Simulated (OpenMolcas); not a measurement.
# C4H5NS (4-methylthiazole), step by step

Wanted: a single-point energy (HF/ANO-L-MB), then a single-point energy (CASSCF(10,10)/ANO-L-VDZP), then the energy (CASPT2(10,10)/ANO-L-VDZP) of C4H5NS (4-methylthiazole). 

Program for the calculation: OpenMolcas 26.06.

**1. The molecule**

C4H5NS has 11 atoms, charge 0, and is taken as a singlet. SMILES: `Cc1cscn1`. The shape is that of a GFN2-xTB optimisation.

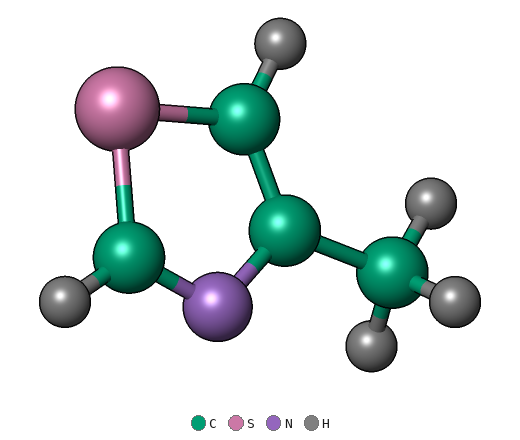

The structure, seen from a chosen angle (carbon teal, sulfur pink, nitrogen purple, hydrogen grey).

**2. The energy at HF/ANO-L-MB (run 1)**

step1.inp reads:

```
* C4H5NS Hartree-Fock
>>> EXPORT MOLCAS_PRINT=2
&GATEWAY
COORD
11
angstrom
C       -0.160300      -0.672620       1.520600
C       -0.003630      -0.077410       0.164870
C        1.170090       0.128810      -0.494770
S        0.892240       0.847600      -2.033380
C       -0.805460       0.814620      -1.667740
N       -1.105740       0.322010      -0.526770
H        0.794970      -1.031110       1.892860
H       -0.868400      -1.497380       1.479350
H       -0.556430       0.073350       2.207530
H        2.166480      -0.095810      -0.173030
H       -1.523820       1.187950      -2.369540
BASIS
ANO-L-MB
GROUP
NoSym
&SEWARD
&SCF
PRORBITALS
0
```

Launch:

```sh
$ export MOLCAS_MEM=1860
$ pymolcas step1.inp > step1.log
```

What it wrote:

```text
--- Start Module: gateway ---
[...]
--- Stop Module: gateway /rc=_RC_ALL_IS_WELL_ ---
--- Start Module: seward ---
[...]
      Basis functions           39
--- Stop Module: seward /rc=_RC_ALL_IS_WELL_ ---
[...]
--- Start Module: scf ---
[...]
       Convergence after  12 Iterations
[...]
::    Total SCF energy                               -605.8419511064
[...]
      Total spin, S                                     0.0000000000
[...]
      Total electronic charge=   52.000000
      Total            charge=   -0.000000
[...]
      Dipole Moment (debye):
      Origin of the operator (angstrom)=    0.1562    0.3288   -0.7580
                   X=  1.4860E+00               Y=  3.4679E-02               Z= -2.9840E-01           Total=  1.5161E+00
      Quadrupole Moment (debye*angstrom):
[...]
--- Stop Module: scf /rc=_RC_ALL_IS_WELL_ ---
[...]
```

It took 4.8 s on 1 thread of Arm Neoverse V1, shared host; peak memory 0.37 GiB.

**3. A single-point energy at CASSCF(10,10)/ANO-L-VDZP (RICD fitting) (run 2)**

step2.inp reads:

```
* C4H5NS CASSCF
&GATEWAY
Coord
11
angstrom
C       -0.160300      -0.672620       1.520600
C       -0.003630      -0.077410       0.164870
C        1.170090       0.128810      -0.494770
S        0.892240       0.847600      -2.033380
C       -0.805460       0.814620      -1.667740
N       -1.105740       0.322010      -0.526770
H        0.794970      -1.031110       1.892860
H       -0.868400      -1.497380       1.479350
H       -0.556430       0.073350       2.207530
H        2.166480      -0.095810      -0.173030
H       -1.523820       1.187950      -2.369540
Basis
ANO-L-MB
Group
NoSym
&SEWARD
&RASSCF
FileOrb
$CurrDir/step1.ScfOrb
Spin
1
Nactel
10 0 0
Inactive
21
Ras2
10
OrbListing
Nothing
>>> COPY $Project.RunFile RUNFIL1
>>> COPY $Project.RasOrb INPORB
&GATEWAY
Coord
11
angstrom
C       -0.160300      -0.672620       1.520600
C       -0.003630      -0.077410       0.164870
C        1.170090       0.128810      -0.494770
S        0.892240       0.847600      -2.033380
C       -0.805460       0.814620      -1.667740
N       -1.105740       0.322010      -0.526770
H        0.794970      -1.031110       1.892860
H       -0.868400      -1.497380       1.479350
H       -0.556430       0.073350       2.207530
H        2.166480      -0.095810      -0.173030
H       -1.523820       1.187950      -2.369540
Basis
ANO-L-VDZP
Group
NoSym
RICD
&SEWARD
>>> COPY $Project.RunFile RUNFIL2
&EXPBAS
&RASSCF
FileOrb
$Project.ExpOrb
Spin
1
Nactel
10 0 0
Inactive
21
Ras2
10
OrbListing
Nothing
OrbAppear
Compact
```

Launch:

```sh
$ export MOLCAS_MEM=1860
$ pymolcas step2.inp > step2.log
```

What it wrote:

```text
--- Start Module: gateway ---
[...]
--- Stop Module: gateway /rc=_RC_ALL_IS_WELL_ ---
[...]
      Basis functions           39
[...]
      Number of active orbitals                 10
[...]
      Spin quantum number                      0.0
[...]
      Active orbitals                           10
[...]
      Number of CSFs                         19404
[...]
      Number of root(s) required                 1
[...]
      Convergence after 16 iterations
[...]
      printout of CI-coefficients larger than  0.05 for root  1
      energy=    -605.951746
      conf/sym  1111111111     Coeff  Weight
             1  2222200000  -0.94207 0.88750
            27  2222020000   0.05779 0.00334
            29  2222002000   0.10173 0.01035
            43  222udud000  -0.14359 0.02062
           102  2220220000   0.13977 0.01954
           104  2220202000   0.07160 0.00513
[...]
      Natural orbitals and occupation numbers for root  1
      sym 1:   1.980351   1.975000   1.966358   1.905235   1.938658   0.105535   0.068955   0.031752   0.025566   0.002589
      ************************************************************************************************************************
      *                                                    Final results                                                     *
[...]
::    RASSCF root number  1 Total energy:   -605.95174618
[...]
      Basis functions          113
[...]
--- Start Module: expbas ---
[...]
--- Stop Module: expbas /rc=_RC_ALL_IS_WELL_ ---
--- Start Module: rasscf ---
[...]
      Convergence after 19 iterations
[...]
      Natural orbitals and occupation numbers for root  1
      sym 1:   1.981000   1.967993   1.966118   1.918985   1.947568   0.088084   0.061997   0.034441   0.024070   0.009744
      ************************************************************************************************************************
      *                                                    Final results                                                     *
[...]
::    RASSCF root number  1 Total energy:   -606.52952965
[...]
      Total electronic charge=   52.000000
      Total            charge=   -0.000000
[...]
      Dipole Moment (debye):
      Origin of the operator (angstrom)=    0.1562    0.3288   -0.7580
                   X=  1.3950E+00               Y= -1.0447E-01               Z=  5.8973E-03           Total=  1.3989E+00
      Quadrupole Moment (debye*angstrom):
[...]
--- Stop Module: rasscf /rc=_RC_ALL_IS_WELL_ ---
[...]
```

Wall time 29 s (1 thread of Arm Neoverse V1, shared host); peak memory 0.37 GiB.

**4. The energy at CASPT2(10,10)/ANO-L-VDZP (RICD fitting, ipea shift 0.25 Eh, pt2 variant SS) (run 3)**

step3.input reads:

```
>>> EXPORT MOLCAS_PRINT=2

&GATEWAY
  Coord
  11
  angstrom
  C       -0.160300      -0.672620       1.520600
  C       -0.003630      -0.077410       0.164870
  C        1.170090       0.128810      -0.494770
  S        0.892240       0.847600      -2.033380
  C       -0.805460       0.814620      -1.667740
  N       -1.105740       0.322010      -0.526770
  H        0.794970      -1.031110       1.892860
  H       -0.868400      -1.497380       1.479350
  H       -0.556430       0.073350       2.207530
  H        2.166480      -0.095810      -0.173030
  H       -1.523820       1.187950      -2.369540
  Basis = ANO-L-VDZP
  Group = NoSym
  RICD

&SEWARD

&RASSCF
  FileOrb = $CurrDir/step2.RasOrb
  Spin = 1
  Nactel = 10 0 0
  Inactive = 21
  Ras2 = 10
  OrbListing = Nothing
  OrbAppear = Compact

&CASPT2
  Imaginary = 0.2
```

Launch:

```sh
$ export MOLCAS_MEM=1860
$ pymolcas step3.input > step3.log
```

What it wrote:

```text
--- Start Module: gateway ---
[...]
--- Stop Module: gateway /rc=_RC_ALL_IS_WELL_ ---
[...]
      Basis functions          113
[...]
--- Start Module: rasscf ---
[...]
      Number of active orbitals                 10
[...]
      Spin quantum number                      0.0
[...]
      Active orbitals                           10
[...]
      Number of CSFs                         19404
[...]
      Number of root(s) required                 1
[...]
      Convergence after  6 iterations
[...]
      printout of CI-coefficients larger than  0.05 for root  1
      energy=    -606.529530
      conf/sym  1111111111     Coeff  Weight
             1  2222200000   0.94614 0.89517
            27  2222020000  -0.05555 0.00309
            29  2222002000  -0.09266 0.00859
            43  222udud000   0.13482 0.01818
           102  2220220000  -0.12444 0.01549
           104  2220202000  -0.07247 0.00525
[...]
      Natural orbitals and occupation numbers for root  1
      sym 1:   1.981001   1.967994   1.966118   1.918984   1.947567   0.088086   0.061998   0.034440   0.024069   0.009744
      ************************************************************************************************************************
      *                                                    Final results                                                     *
[...]
::    RASSCF root number  1 Total energy:   -606.52952965
[...]
      Total electronic charge=   52.000000
      Total            charge=   -0.000000
[...]
      Dipole Moment (debye):
      Origin of the operator (angstrom)=    0.1562    0.3288   -0.7580
                   X=  1.3949E+00               Y= -1.0449E-01               Z=  5.9203E-03           Total=  1.3988E+00
      Quadrupole Moment (debye*angstrom):
[...]
--- Stop Module: rasscf /rc=_RC_ALL_IS_WELL_ ---
[...]
--- Start Module: caspt2 ---
[...]
      E2 (Variational):          -0.7103514133
      Total energy:            -607.2398810593
[...]
      Reference weight:           0.79727
[...]
::    CASPT2 Root  1     Total energy:   -607.23988106
[...]
--- Stop Module: caspt2 /rc=_RC_ALL_IS_WELL_ ---
[...]
```

It took 26 s on 1 thread of Arm Neoverse V1, shared host; peak memory 0.11 GiB.

**5. Summary of results**

| quantity | value |
| --- | --- |
| run 1, HF/ANO-L-MB: total energy | -605.84195 Eh |
| run 1, HF/ANO-L-MB: dipole moment | 1.52 D |
| run 1, HF/ANO-L-MB: HOMO energy | -11.91 eV |
| run 1, HF/ANO-L-MB: LUMO energy | 1.22 eV |
| run 1, HF/ANO-L-MB: HOMO–LUMO gap | 13.13 eV |
| run 2, CASSCF(10,10)/ANO-L-VDZP: total energy | -606.52953 Eh |
| run 2, CASSCF(10,10)/ANO-L-VDZP: dipole moment (CASSCF density) | 1.40 D |
| run 3, CASPT2(10,10)/ANO-L-VDZP: total energy | -607.23988 Eh |
| run 3, CASPT2(10,10)/ANO-L-VDZP: dipole moment (CASSCF density) | 1.40 D |

**Reading.** Mulliken charges (run 2, CASSCF(10,10)/ANO-L-VDZP) run from -0.23 on N6 to +0.23 on C2.
